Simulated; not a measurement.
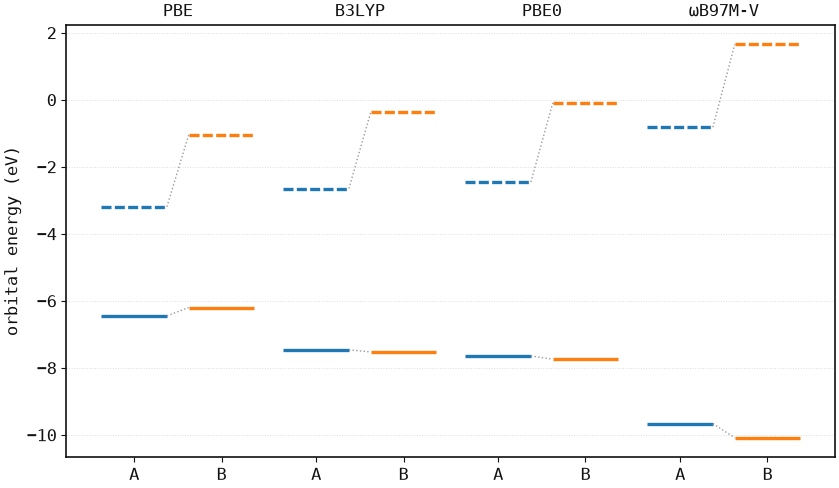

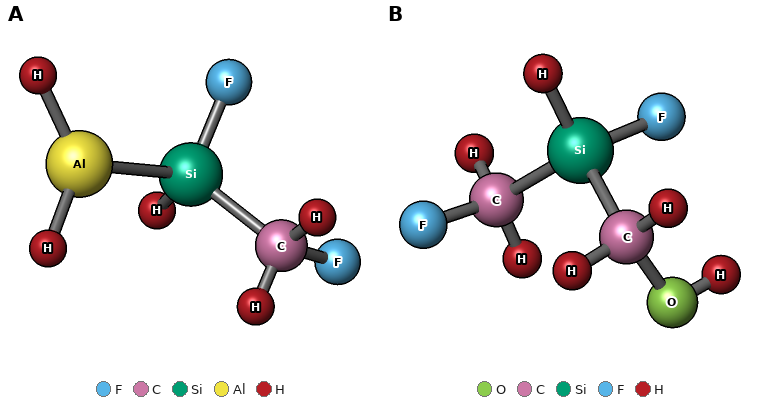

One change: A, CH₅AlF₂Si (SMILES FC[Si@H](F)[AlH2]), becomes B, C₂H₆F₂OSi (SMILES OC[Si@@H](F)CF). AlH₂ on Si is replaced by CH₃O (bound through C). HOMO (solid) and LUMO (dashed) computed in def2-TZVPP at PBE0-D4/def2-TZVP geometries, both minima by their frequencies, gas phase. Empty levels above zero depend strongly on the basis.

### What does the change do to HOMO and LUMO?

PBE: the HOMO rises by 0.25 eV, the LUMO rises by 2.15 eV, and the separation goes from 3.26 to 5.16 eV. B3LYP: the HOMO falls by 0.06 eV, the LUMO rises by 2.28 eV, and the separation goes from 4.81 to 7.16 eV. PBE0: the HOMO falls by 0.10 eV, the LUMO rises by 2.36 eV, and the separation goes from 5.19 to 7.65 eV. ωB97M-V: the HOMO falls by 0.42 eV, the LUMO rises by 2.47 eV, and the separation goes from 8.85 to 11.74 eV.

### Do the functionals agree on the effect?

Not on every direction; the HOMO shift lies between −0.42 and 0.25 eV and the LUMO shift between 2.15 and 2.47 eV, while the separations themselves differ by up to 6.6 eV between functionals.

Caveats: one conformer of each flexible molecule.
